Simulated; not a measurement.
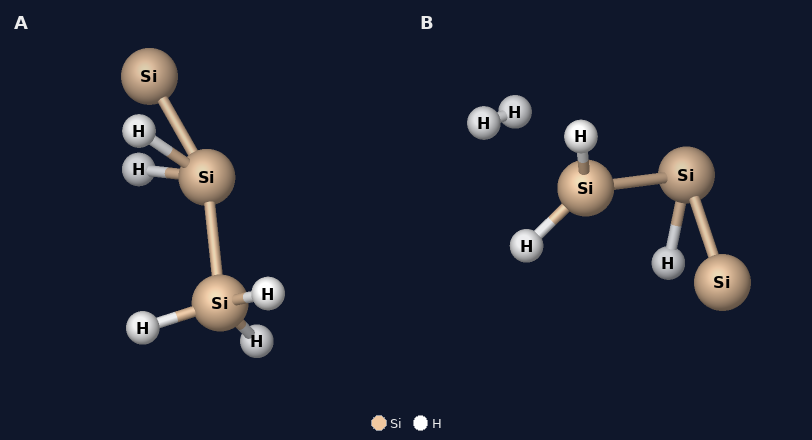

2 stationary structures of one formula. State: charge +1, singlet. Geometries: PBE0-D4/def2-TZVP. Electronic energies: PBE0-D4/def2-TZVPP, without zero-point energy. No frequency run is at hand to confirm each as a minimum. Each is one conformer, not always the lowest.

**Which structure is the most stable?**

A is lowest; B lies 140.8 kJ/mol above it (C1).

Give E(B) − E(A) in kJ/mol at these levels too: RHF-CCSD(T) (frozen core)/def2-TZVPP; PBE0-D4/def2-TZVPP; r2SCAN-D4/def2-TZVPP; PBE-D4/def2-TZVPP; PBE0-D4/def2-TZVP; B3LYP-D4/def2-TZVPP; ωB97M-V/def2-TZVPP.

```tsv
level	E(B) − E(A) (kJ/mol)
RHF-CCSD(T) (frozen core)/def2-TZVPP	+140.7
PBE0-D4/def2-TZVPP	+140.8
r2SCAN-D4/def2-TZVPP	+144.3
PBE-D4/def2-TZVPP	+127.9
PBE0-D4/def2-TZVP	+141.0
B3LYP-D4/def2-TZVPP	+135.5
ωB97M-V/def2-TZVPP	+143.2
```

Run times: 14 timed runs behind this (inputs of 8 atoms) needed 2 to 76 s of wall time each (median 5.8 s), on 2 threads of Arm Neoverse V1. The hosts were shared, so the times are rough. The program was a development build.
